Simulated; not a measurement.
# Tl2Zn: one candidate structure, part 3 of 3

Aim: relax Tl2Zn from this start, CaCl2 type (Pnnm, No. 58), and see where it ends.

DFT PBE, scalar-relativistic, plane waves, PAW.

### 4 Full relaxation

input.yaml reads:

```yaml
crystal:
  lattice:
    - [6.4224189708, 0.0, 0.0]
    - [0.0, 6.5826670201, 0.0]
    - [0.0, 0.0, 4.1423335143]
  atoms:
    - { symbol: Zn, position: [0.5, 0.5, 0.5] }
    - { symbol: Zn, position: [0.0, 0.0, 0.0] }
    - { symbol: Tl, position: [0.8830893729, 0.2738975509, 0.5] }
    - { symbol: Tl, position: [0.6169106271, 0.7738975509, 0.0] }
    - { symbol: Tl, position: [0.1169106271, 0.7261024491, 0.5] }
    - { symbol: Tl, position: [0.3830893729, 0.2261024491, 0.0] }
basis:
  ecutwfc: 420
kpoints:
  mp_grid: { grid: [6, 6, 10] }
hamiltonian:
  xc: pbe
scf:
  occupations: { method: gaussian, width: 0.1 }
output:
  forces: true
  stress: true
  eigenvalues: true
  write_density: true
  write_potential: true
  elf: true
  volumetric_format: npy
relax:
  adjacent_minimum: "off"
  f_tol: 0.01
  max_steps: 80
  cell: { stress_tol: 0.05 }
```

Command:

```console
> dft run input.yaml --threads 1 --pin off --max-ram 2560MiB --backend cpu --events-out ev --progress --plain --runs-dir out
```

What it wrote:

```text
Warning: RAYON_NUM_THREADS=1 ignored (pool sized by the plan → 1); use --threads N
Engine: dft, aarch64-unknown-linux-gnu
Pseudopotentials: kind: paw
Pseudopotential: Zn, paw, valence charge 12, recommended cutoff 420 eV (normal), Zn.paw
Pseudopotential: Tl, paw, valence charge 13, recommended cutoff 420 eV (normal), Tl.paw
Functional definition: PBE
  parameter kappa = 0.804
  parameter beta = 0.06672455060314922
  exchange = pbe_x(kappa = kappa, mu = beta*pi^2/3)
  correlation = pbe_c(beta = beta)
Crystal: 6 atoms, lattice volume = 175.124 Å³
Basis set: ecut = 420 eV, 3393 PW (Γ), exchange–correlation on 90×90×60 points (8 copies of the dense FFT grid, shifted against one another)
Bands: 46, of which v1, the nominal top of the filled ones, is band 38 counted from 1 (37 counted from 0)
Symmetry: 8 space group operations
Space group: Pnnm (ITA 58), of the structure as read, at distance tolerance 5.6e-5 Å
k-points: 96 of 360
Non-local potential: Zn, projectors of the file, l = 0: 2, l = 1: 2, l = 2: 3, l = 3: 1
Non-local potential: Tl, projectors of the file, l = 0: 2, l = 1: 2, l = 2: 2, l = 3: 1
PAW form: soft (Blöchl's): semilocal exchange-correlation on the pseudo side does not see the compensation charge
PAW one-centre angular grid: Zn, 590 points (default); XC on 64 Gauss nodes
PAW one-centre angular grid: Tl, 590 points (default); XC on 64 Gauss nodes
Initial density: superposition of atomic densities (neutral atoms: chi_scale 0, normalization atom), corrected by the library's trained network
Initial wavefunctions: pseudopotential atomic-orbital guess
Functional: x = pbe(κ = 0.804, μ = 0.2195149727645171), c = pbe(β = 0.06672455060314922)
SCF iter   1: F=—  HF=-52413.574115 eV  |F-HF|=—  |Δ(HF+E_count)|=         —  Δρ=1.28e-3  dr2=2.05e-3  ethr=1.77e-3  ⟨swp⟩=7.1  Hψ=19265  notcnv=0  defer=1
preconditioner: auto → Kerker (q_TF=auto, 2.374 Å⁻¹)  [metal: Δε(μ)=0.013 eV  Ē_g=11.403 eV  σ=0.100 eV  W_gap=0.07  n_scr=38 (ndim 8)  ℏωp=24.5 eV  f_vac=0.010  D(μ)=3.79/eV (n_scr^D=22)]
SCF iter   2: F=—  HF=-52413.572830 eV  |F-HF|=—  |Δ(HF+E_count)|=   1.28e-3  Δρ=4.94e-4  dr2=4.27e-4  ethr=2.69e-6  ⟨swp⟩=2.0  Hψ=8765  notcnv=0  defer=2
SCF iter   3: F=—  HF=-52413.572944 eV  |F-HF|=—  |Δ(HF+E_count)|=   1.14e-4  Δρ=4.06e-4  dr2=2.56e-4  ethr=5.62e-7  ⟨swp⟩=2.0  Hψ=5365  notcnv=0  defer=2
SCF iter   4: F=—  HF=-52413.573013 eV  |F-HF|=—  |Δ(HF+E_count)|=   6.94e-5  Δρ=1.38e-4  dr2=3.73e-5  ethr=3.37e-7  ⟨swp⟩=2.0  Hψ=5884  notcnv=0  defer=2
SCF iter   5: F=—  HF=-52413.573026 eV  |F-HF|=—  |Δ(HF+E_count)|=   1.29e-5  Δρ=5.12e-5  dr2=9.63e-6  ethr=4.90e-8  ⟨swp⟩=2.0  Hψ=5392  notcnv=0  defer=2
SCF iter   6: F=—  HF=-52413.573029 eV  |F-HF|=—  |Δ(HF+E_count)|=   2.95e-6  Δρ=1.91e-5  dr2=7.11e-7  ethr=1.27e-8  ⟨swp⟩=2.0  Hψ=5567  notcnv=0  defer=2
SCF iter   7: F=—  HF=-52413.573029 eV  |F-HF|=—  |Δ(HF+E_count)|=   3.64e-7  Δρ=5.99e-6  dr2=1.56e-7  ethr=9.36e-10  ⟨swp⟩=2.5  Hψ=6794  notcnv=0  defer=2
SCF iter   8: F=-52413.573029 eV  HF=-52413.573029 eV  |F-HF|=4.80e-9  |Δ(HF+E_count)|=   3.40e-8  Δρ=2.30e-6  dr2=2.49e-8  ethr=1.32e-10  ⟨swp⟩=10.5  Hψ=27404  notcnv=0
SCF 1 converged in 8 iterations: F = -52413.573029 eV  dr2 = 2.49e-8
relax step   1: F+E_penalty+E_count = -52413.57302933 eV  Δ(F+E_penalty+E_count) = +0.000e0 eV  max|allowed force component| = 1.626e-1 eV/Å  Δτ_max = 0.0000 Å  P = +0.140 GPa  Ω = 175.124 Å³  (8 SCF iters, dr2 threshold 1.00e-7 eV, accepted)
Crystal: 6 atoms, lattice volume = 174.317 Å³
Basis set: ecut = 420 eV, 3415 PW (Γ), exchange–correlation on 90×90×60 points (8 copies of the dense FFT grid, shifted against one another)
Initial density: handed on by an earlier stage of this run
Initial wavefunctions: those handed on with the density
iter 1 solved again at ethr=3.87e-6 eV; its pass at ethr=3.10e-3 eV (dr2=2.94e-3 eV) is discarded
SCF iter   1: F=—  HF=-52413.612117 eV  |F-HF|=—  |Δ(HF+E_count)|=         —  Δρ=1.51e-3  dr2=2.79e-3  ethr=3.87e-6  ⟨swp⟩=2.0  Hψ=24842  notcnv=0
preconditioner: auto → Kerker (q_TF=auto, 2.376 Å⁻¹)  [metal: Δε(μ)=0.004 eV  Ē_g=11.407 eV  σ=0.100 eV  W_gap=0.02  n_scr=38 (ndim 8)  ℏωp=24.5 eV  f_vac=0.005  D(μ)=3.39/eV (n_scr^D=18)]
SCF iter   2: F=—  HF=-52413.611911 eV  |F-HF|=—  |Δ(HF+E_count)|=   2.06e-4  Δρ=8.94e-4  dr2=1.26e-3  ethr=3.68e-6  ⟨swp⟩=1.0  Hψ=4416  notcnv=0
SCF iter   3: F=—  HF=-52413.611778 eV  |F-HF|=—  |Δ(HF+E_count)|=   1.33e-4  Δρ=1.29e-4  dr2=4.46e-5  ethr=1.66e-6  ⟨swp⟩=2.0  Hψ=4817  notcnv=0
SCF iter   4: F=—  HF=-52413.611794 eV  |F-HF|=—  |Δ(HF+E_count)|=   1.53e-5  Δρ=1.14e-4  dr2=1.88e-5  ethr=5.87e-8  ⟨swp⟩=3.0  Hψ=8218  notcnv=0
SCF iter   5: F=—  HF=-52413.611787 eV  |F-HF|=—  |Δ(HF+E_count)|=   6.97e-6  Δρ=4.09e-5  dr2=4.08e-6  ethr=2.47e-8  ⟨swp⟩=2.0  Hψ=6005  notcnv=0
SCF iter   6: F=-52413.611787 eV  HF=-52413.611787 eV  |F-HF|=7.44e-8  |Δ(HF+E_count)|=   3.94e-7  Δρ=1.31e-5  dr2=5.40e-7  ethr=7.89e-10  ⟨swp⟩=8.2  Hψ=35038  notcnv=0
SCF 2 converged in 6 iterations: F = -52413.611787 eV  dr2 = 5.40e-7
relax step   2: F+E_penalty+E_count = -52413.61178721 eV  Δ(F+E_penalty+E_count) = -3.876e-2 eV  max|allowed force component| = 4.126e-2 eV/Å  Δτ_max = 0.0554 Å  P = +0.030 GPa  Ω = 174.317 Å³  energy of the carried Pulay correction = +2.246e-4 eV  (6 SCF iters, dr2 threshold 6.00e-7 eV, accepted)
Crystal: 6 atoms, lattice volume = 170.915 Å³
Basis set: ecut = 420 eV, 3351 PW (Γ), exchange–correlation on 90×90×60 points (8 copies of the dense FFT grid, shifted against one another)
iter 1 solved again at ethr=1.21e-5 eV; its pass at ethr=3.10e-3 eV (dr2=9.22e-3 eV) is discarded
SCF iter   1: F=—  HF=-52413.664466 eV  |F-HF|=—  |Δ(HF+E_count)|=         —  Δρ=2.76e-3  dr2=9.04e-3  ethr=1.21e-5  ⟨swp⟩=2.0  Hψ=31020  notcnv=0
preconditioner: auto → Kerker (q_TF=auto, 2.384 Å⁻¹)  [metal: Δε(μ)=0.016 eV  Ē_g=11.449 eV  σ=0.100 eV  W_gap=0.09  n_scr=38 (ndim 8)  ℏωp=24.8 eV  f_vac=0.000  D(μ)=3.77/eV (n_scr^D=22)]
SCF iter   2: F=—  HF=-52413.664271 eV  |F-HF|=—  |Δ(HF+E_count)|=   1.96e-4  Δρ=1.71e-3  dr2=4.13e-3  ethr=1.19e-5  ⟨swp⟩=1.0  Hψ=4416  notcnv=0
SCF iter   3: F=—  HF=-52413.664272 eV  |F-HF|=—  |Δ(HF+E_count)|=   1.43e-6  Δρ=3.14e-4  dr2=1.24e-4  ethr=5.43e-6  ⟨swp⟩=2.6  Hψ=7186  notcnv=0
SCF iter   4: F=—  HF=-52413.664284 eV  |F-HF|=—  |Δ(HF+E_count)|=   1.15e-5  Δρ=2.27e-4  dr2=5.25e-5  ethr=1.64e-7  ⟨swp⟩=3.1  Hψ=8181  notcnv=0
SCF iter   5: F=—  HF=-52413.664267 eV  |F-HF|=—  |Δ(HF+E_count)|=   1.62e-5  Δρ=4.57e-5  dr2=8.15e-6  ethr=6.91e-8  ⟨swp⟩=3.8  Hψ=9447  notcnv=0
SCF iter   6: F=—  HF=-52413.664268 eV  |F-HF|=—  |Δ(HF+E_count)|=   5.45e-7  Δρ=1.99e-5  dr2=1.11e-6  ethr=1.07e-8  ⟨swp⟩=3.0  Hψ=8280  notcnv=0
SCF iter   7: F=-52413.664268 eV  HF=-52413.664268 eV  |F-HF|=4.37e-8  |Δ(HF+E_count)|=   1.97e-7  Δρ=7.19e-6  dr2=1.52e-7  ethr=7.89e-10  ⟨swp⟩=12.8  Hψ=41690  notcnv=0
SCF 3 converged in 7 iterations: F = -52413.664268 eV  dr2 = 1.52e-7
relax step   3: F+E_penalty+E_count = -52413.66426823 eV  Δ(F+E_penalty+E_count) = -5.248e-2 eV  max|allowed force component| = 1.214e-1 eV/Å  Δτ_max = 0.0924 Å  P = +0.056 GPa  Ω = 170.915 Å³  energy of the carried Pulay correction = +1.184e-3 eV  (7 SCF iters, dr2 threshold 6.00e-7 eV, accepted)
[... from here on, the SCF cycles and remarks between the steps are left out ...]
relax step   4: F+E_penalty+E_count = -52413.73591116 eV  Δ(F+E_penalty+E_count) = -7.164e-2 eV  max|allowed force component| = 4.814e-2 eV/Å  Δτ_max = 0.0323 Å  P = +0.053 GPa  Ω = 168.215 Å³  energy of the carried Pulay correction = +1.961e-3 eV  (6 SCF iters, dr2 threshold 6.00e-7 eV, accepted)
relax step   5: F+E_penalty+E_count = -52413.75176610 eV  Δ(F+E_penalty+E_count) = -1.585e-2 eV  max|allowed force component| = 6.598e-3 eV/Å  Δτ_max = 0.0348 Å  P = -0.211 GPa  Ω = 168.179 Å³  energy of the carried Pulay correction = +1.971e-3 eV  (8 SCF iters, dr2 threshold 6.00e-7 eV, accepted)
relax step   6: F+E_penalty+E_count = -52413.75528328 eV  Δ(F+E_penalty+E_count) = -3.517e-3 eV  max|allowed force component| = 5.886e-3 eV/Å  Δτ_max = 0.0295 Å  P = -0.037 GPa  Ω = 166.879 Å³  energy of the carried Pulay correction = +2.350e-3 eV  (6 SCF iters, dr2 threshold 2.35e-7 eV, accepted)
relax step   7: F+E_penalty+E_count = -52413.75553887 eV  Δ(F+E_penalty+E_count) = -2.556e-4 eV  max|allowed force component| = 3.828e-3 eV/Å  Δτ_max = 0.0152 Å  P = -0.014 GPa  Ω = 166.877 Å³  energy of the carried Pulay correction = +2.351e-3 eV  (8 SCF iters, dr2 threshold 1.99e-8 eV, accepted)
relax step   8: F+E_penalty+E_count = -52413.75558046 eV  Δ(F+E_penalty+E_count) = -4.159e-5 eV  max|allowed force component| = 1.048e-2 eV/Å  Δτ_max = 0.0083 Å  P = +0.026 GPa  Ω = 166.461 Å³  energy of the carried Pulay correction = +2.473e-3 eV  (7 SCF iters, dr2 threshold 7.16e-9 eV, rejected (line search))
relax step   9: F+E_penalty+E_count = -52413.75564943 eV  Δ(F+E_penalty+E_count) = -1.106e-4 eV  max|allowed force component| = 2.050e-3 eV/Å  Δτ_max = 0.0005 Å  P = -0.006 GPa  Ω = 166.781 Å³  energy of the carried Pulay correction = +2.379e-3 eV  (9 SCF iters, accepted)
relax step  10: F+E_penalty+E_count = -52413.75755904 eV  Δ(F+E_penalty+E_count) = -1.910e-3 eV  max|allowed force component| = 1.989e-3 eV/Å  Δτ_max = 0.0000 Å  P = +0.017 GPa  Ω = 166.781 Å³  stress off target by 1.23e-1 GPa  SCF on the basis re-selected at this cell (its energy is not comparable with the rows above)  (9 SCF iters)
relax step  11: F+E_penalty+E_count = -52413.75793500 eV  Δ(F+E_penalty+E_count) = -3.760e-4 eV  max|allowed force component| = 4.750e-4 eV/Å  Δτ_max = 0.0031 Å  P = -0.001 GPa  Ω = 166.778 Å³  energy of the carried Pulay correction = +2.851e-6 eV  (5 SCF iters, dr2 threshold 3.75e-8 eV, accepted)
iter 1 solved again at ethr=1.31e-7 eV; its pass at ethr=3.10e-3 eV (dr2=9.95e-5 eV) is discarded
SCF iter   1: F=—  HF=-52413.757880 eV  |F-HF|=—  |Δ(HF+E_count)|=         —  Δρ=4.46e-5  dr2=1.05e-7  ethr=1.31e-7  ⟨swp⟩=3.0  Hψ=31730  notcnv=0
preconditioner: auto → Kerker (q_TF=auto, 2.393 Å⁻¹)  [metal: Δε(μ)=0.023 eV  Ē_g=11.536 eV  σ=0.100 eV  W_gap=0.13  n_scr=38 (ndim 8)  ℏωp=25.1 eV  f_vac=0.000  D(μ)=2.39/eV (n_scr^D=8)]
SCF iter   2: F=—  HF=-52413.757920 eV  |F-HF|=—  |Δ(HF+E_count)|=   3.96e-5  Δρ=2.27e-5  dr2=3.28e-8  ethr=1.38e-10  ⟨swp⟩=2.0  Hψ=7564  notcnv=0
SCF iter   3: F=—  HF=-52413.757930 eV  |F-HF|=—  |Δ(HF+E_count)|=   1.02e-5  Δρ=2.95e-6  dr2=8.74e-9  ethr=4.31e-11  ⟨swp⟩=2.0  Hψ=5945  notcnv=0
SCF iter   4: F=—  HF=-52413.757930 eV  |F-HF|=—  |Δ(HF+E_count)|=   1.80e-8  Δρ=1.41e-6  dr2=1.84e-9  ethr=1.15e-11  ⟨swp⟩=2.0  Hψ=5949  notcnv=0
SCF iter   5: F=—  HF=-52413.757930 eV  |F-HF|=—  |Δ(HF+E_count)|=   2.76e-8  Δρ=3.32e-7  dr2=1.68e-10  ethr=2.42e-12  ⟨swp⟩=2.0  Hψ=6110  notcnv=0
SCF iter   6: F=-52413.757930 eV  HF=-52413.757930 eV  |F-HF|=1.46e-11  |Δ(HF+E_count)|=  4.73e-10  Δρ=1.18e-7  dr2=1.49e-11  ethr=1.00e-12  ⟨swp⟩=5.2  Hψ=19789  notcnv=0
SCF 12 converged in 6 iterations: F = -52413.757930 eV  dr2 = 1.49e-11
relax step  12: F+E_penalty+E_count = -52413.75793004 eV  Δ(F+E_penalty+E_count) = +4.965e-6 eV  max|allowed force component| = 4.763e-4 eV/Å  Δτ_max = 0.0000 Å  P = -0.001 GPa  Ω = 166.778 Å³  stress off target by 2.06e-2 GPa  SCF on the basis re-selected at this cell (its energy is not comparable with the rows above)  (6 SCF iters)
basis re-selected at this cell: Δ(F+E_penalty+E_count) = +4.965e-6 eV, ΔP = +0.000 GPa vs the last step (what re-selecting the basis moved, of the pressure what is left beyond the Pulay correction that the steps carried, after the strain that the cell walked since its last selection, with what the two solves' SCF thresholds leave and, on support functions, any second-order correction that the steps lacked; it is no measure of the basis error at this ecutwfc). This SCF's stress stands 2.06e-2 GPa from its target on what of the cell is left free (relax.cell.stress_tol is 5.00e-2 GPa) and its largest allowed force component is 4.76e-4 eV/Å (relax.f_tol is 1.00e-2 eV/Å): within both
SCF converged after 6 iterations
Free energy (F): -52413.757930 eV
Harris-Foulkes:  -52413.757930 eV  (|F-HF|=1.46e-11)
Internal energy: -52413.745998 eV  (E = F + TS)
E sigma→0 (E₀):  -52413.751964 eV
Entropy (-TS):   -0.011932 eV (-1.989 meV/atom)
Fermi energy:    8.627626 eV
--- Per-component energies (eV) ---
  E_band       = -10.847292
  E_kinetic    = 1594.149885
  E_local      = -7531.623530  (includes V_loc(G=0)·N_el)
  E_nonlocal   = 2491.423637
  E_hartree    = 2992.182782
  E_xc         = -1194.769429
  E_vxc        = -669.028661  (∫ρ·V_xc dr)
  E_paw        = -44309.527265  (= ΣΔE_a)
  E_vpaw       = -1880.133754  (= ΣTr[D̂ρ^β])
  E_aug_tail   = -0.000598  (compensation charges beyond the density's cutoff)
  E_ewald      = -6455.581481
  E_smearing   = -0.011932  (= −TS)
  E_closure    = 0.000000  (closes the sum)
  Σ components = -52413.757930   (vs F -52413.757930, Δ=0.00e0)
--- Forces (eV/Å), atoms counted from 1 ---
  atom   1  Zn     0.00000000     0.00000000     0.00000000
  atom   2  Zn     0.00000000     0.00000000     0.00000000
  atom   3  Tl     0.00047629     0.00011112    -0.00000000
  atom   4  Tl    -0.00047629     0.00011112     0.00000000
  atom   5  Tl    -0.00047629    -0.00011112     0.00000000
  atom   6  Tl     0.00047629    -0.00011112     0.00000000
  max |Σ_I F_I| component: 3.47e-18 eV/Å
--- Stress (GPa, compression-positive) ---
       -0.009018       0.000000       0.000000
        0.000000       0.020608      -0.000000
        0.000000      -0.000000      -0.014044
  P = ⅓ Tr σ = -0.0008 GPa (-0.008 kbar)
--- Band table (eV; the first three rows and the last of 96) ---
  k-point 0: bands = ["-3.1506", "-3.1114", "-3.0491", "-3.0004", "-2.9719", "-2.9660", "-2.9503", "-2.8563", "-2.8241", "-2.8206", "-2.8102", "-2.7885", "-2.7871", "-2.7639", "-2.7461", "-2.7120", "-2.6655", "-2.6158", "-2.6101", "-2.5830", "-0.7270", "1.0483", "1.3767", "1.4231", "1.4355", "1.4588", "1.5084", "1.5089", "1.5109", "1.5237", "1.5505", "1.5557", "2.9369", "3.1697", "3.5250", "6.4029", "7.1716", "7.6446", "8.5150", "11.7540", "12.4275", "12.4976", "14.8053", "15.1489", "15.2872", "15.3638"]
  k-point 1: bands = ["-3.1133", "-3.0957", "-3.0083", "-2.9784", "-2.9642", "-2.9518", "-2.9367", "-2.8586", "-2.8386", "-2.8365", "-2.8154", "-2.7929", "-2.7915", "-2.7686", "-2.7469", "-2.7257", "-2.6774", "-2.6347", "-2.6256", "-2.5852", "-0.5973", "1.0774", "1.3637", "1.3910", "1.4335", "1.4465", "1.4665", "1.4902", "1.5086", "1.5340", "1.5348", "1.7943", "3.0025", "3.2920", "3.6564", "6.5651", "7.2746", "7.7669", "8.6338", "11.2395", "11.8192", "12.3228", "13.8590", "14.2660", "14.7386", "15.1612"]
  k-point 2: bands = ["-3.0718", "-3.0309", "-2.9569", "-2.9569", "-2.9234", "-2.9158", "-2.8776", "-2.8637", "-2.8606", "-2.8568", "-2.8430", "-2.8425", "-2.7738", "-2.7731", "-2.7591", "-2.7293", "-2.6903", "-2.6825", "-2.6542", "-2.5852", "-0.2069", "1.1532", "1.2812", "1.4237", "1.4304", "1.4505", "1.4819", "1.4923", "1.5065", "1.5105", "1.5160", "2.2208", "3.1959", "3.6404", "4.0399", "7.0347", "7.5597", "8.0389", "8.9538", "9.5143", "11.2287", "11.2920", "12.7788", "12.8997", "13.2430", "13.9322"]
  k-point 95: bands = ["-3.0385", "-3.0385", "-3.0366", "-3.0366", "-3.0048", "-3.0048", "-2.9280", "-2.9280", "-2.9095", "-2.9095", "-2.8033", "-2.8033", "-2.7092", "-2.7092", "-2.6760", "-2.6760", "-2.6028", "-2.6028", "-2.4847", "-2.4847", "1.2405", "1.2405", "1.4203", "1.4203", "1.4538", "1.4538", "1.4935", "1.4935", "1.5509", "1.5509", "3.2941", "3.2941", "3.7696", "3.7696", "5.2546", "5.2546", "6.4852", "6.4852", "10.5487", "10.5487", "10.6861", "10.6861", "11.2690", "11.2690", "11.8190", "11.8190"]
--- Relaxed structure (10 steps of the walk, 9 accepted, 2 SCFs on fresh bases) ---
  F+E_penalty+E_count = -52413.75793004 eV   max|allowed force component| = 4.763e-4 eV/Å   (the final SCF, on the basis selected at the relaxed cell)
  cell:  # Å, volume = 166.7779 Å³
    - [6.425024011668959, 0.0, 0.0]
    - [0.0, 7.407695393626292, 0.0]
    - [0.0, 0.0, 3.50413386657237]
  atoms:
    - { symbol: Zn, position: [0.49999999999999994, 0.5, 0.5] }
    - { symbol: Zn, position: [9.003479238709805e-20, -1.0541158899150603e-18, 0.0] }
    - { symbol: Tl, position: [0.8896466774612645, 0.30430606976873265, 0.5] }
    - { symbol: Tl, position: [0.6103533225387354, 0.8043060697687326, 0.0] }
    - { symbol: Tl, position: [0.11035332253873545, 0.6956939302312674, 0.5] }
    - { symbol: Tl, position: [0.3896466774612645, 0.19569393023126735, 0.0] }
```

Wall time 15 min (1 thread of Arm Neoverse V1, shared host); peak memory 0.8 GiB.

Step by step:

```
step  energy from step 1 (eV/cell)  largest force component (eV/Å)  pressure (GPa)  volume (Å³)
   1                        0.0000                          0.1626            0.14       175.12
   2                       -0.0388                          0.0413            0.03       174.32
   3                       -0.0912                          0.1214            0.06       170.92
   4                       -0.1629                          0.0481            0.05       168.22
   5                       -0.1787                          0.0066           -0.21       168.18
   6                       -0.1823                          0.0059           -0.04       166.88
   7                       -0.1825                          0.0038           -0.01       166.88
   8                       -0.1826                          0.0105            0.03       166.46
   9                       -0.1826                          0.0021           -0.01       166.78
  10                       -0.1845                          0.0020            0.02       166.78
  11                       -0.1849                          0.0005            0.00       166.78
  12                       -0.1849                          0.0005            0.00       166.78
```

Step 1 is the start. Steps 10, 12 each repeat the geometry before them on a plane-wave basis chosen anew, so the energy can jump there without any move. Step 8 was tried and not accepted.

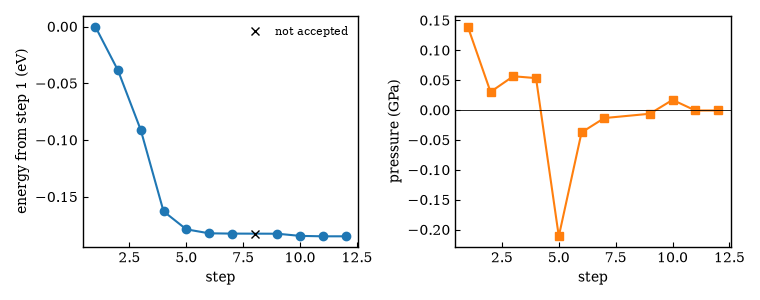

Energy and pressure along the relaxation.

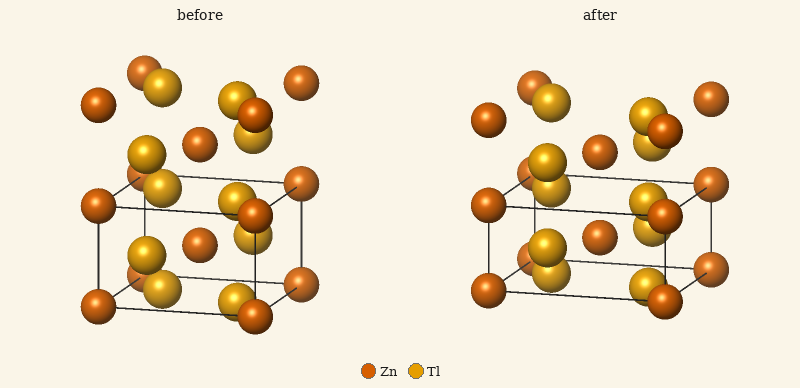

The structure before (left) and after (right) the relaxation, drawn at the same scale.

|  | before | after | change |
| --- | --- | --- | --- |
| a (Å) | 6.422 | 6.425 | 0.0 % |
| b (Å) | 6.583 | 7.408 | +12.5 % |
| c (Å) | 4.142 | 3.504 | -15.4 % |
| volume (Å³/atom) | 29.19 | 27.80 | -4.8 % |
| shortest distance (Å) | 2.847 | 2.893 | +1.6 % |
| space group (0.01 Å) | Pnnm | Pnnm | same |

Forces and stress were held to the start's 8 operations: a distortion of lower symmetry was not tested.

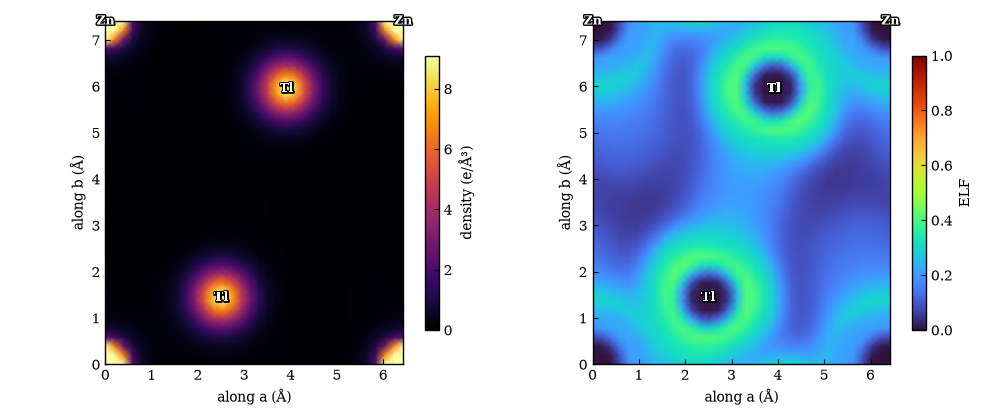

Density (left) and ELF (right) in a lattice plane of the grid's cell (edges 6.43 and 7.41 Å, at 0.000 of the third edge), which holds Zn and Tl. Only atoms in the plane are labelled; the density scale stops at 9.10 e/Å³. Both are smooth fields of the valence electrons: close to the nuclei they are not physical.

### 5 Results

What follows sums up all 3 parts. Changes of volume or cell count from the first structure of part 1.

Formation energies count from the elements, computed with the same settings in runs not shown here.

| quantity | value |
| --- | --- |
| cell | a = 6.425 Å, b = 7.408 Å, c = 3.504 Å, α = 90.00°, β = 90.00°, γ = 90.00° |
| space group | Pnnm (No. 58) |
| volume | 27.80 Å³/atom |
| gap on the mesh | none (metal) |
| formation energy from the elements | +0.152 eV/atom |

In words: The space group stayed Pnnm, and from the first guess the volume went from 25.36 to 27.80 Å³/atom. The formation energy of +0.15 eV/atom is positive, so the elements lie lower than this structure; another structure of the compound can lie lower. The runs treat Tl without spin-orbit coupling.
